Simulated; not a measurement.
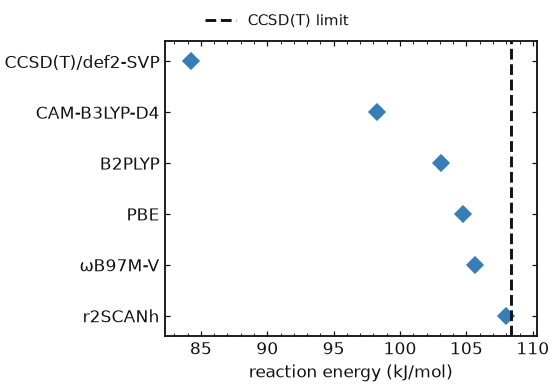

Electronic reaction energy of CH₅AlO ([CH3][AlH][OH]) → CH₅AlO (C[O][AlH2]) (SMILES in brackets) at several levels (functionals in def2-TZVPP unless a basis is named), isolated molecules at PBE0-D4 triple-zeta geometries, minima by their frequencies, no zero-point or thermal terms. The line is frozen-core CCSD(T) at the basis limit (MP2 extrapolated from triple and quadruple zeta, plus CCSD(T) less MP2 in a smaller set). B2PLYP holds a correlation term that converges slowly with the basis, so part of the distance to the limit is basis error. No dispersion term is added to B2PLYP, PBE and r2SCANh. The distance of CCSD(T)/def2-SVP to the limit includes basis error.

> Which level comes closest to the line (CCSD(T) limit), and which misses most?

Closest r2SCANh (108.0 kJ/mol), against 108.4 kJ/mol; farthest CCSD(T)/def2-SVP (84.2 kJ/mol).

> Give the values.

```csv
level,kJ/mol,less CCSD(T) limit
CCSD(T)/def2-SVP,84.2,−24.2
CAM-B3LYP-D4,98.3,−10.1
B2PLYP,103.1,−5.3
PBE,104.7,−3.7
ωB97M-V,105.6,−2.7
r2SCANh,108.0,−0.4
CCSD(T) limit,108.4,0.0
```
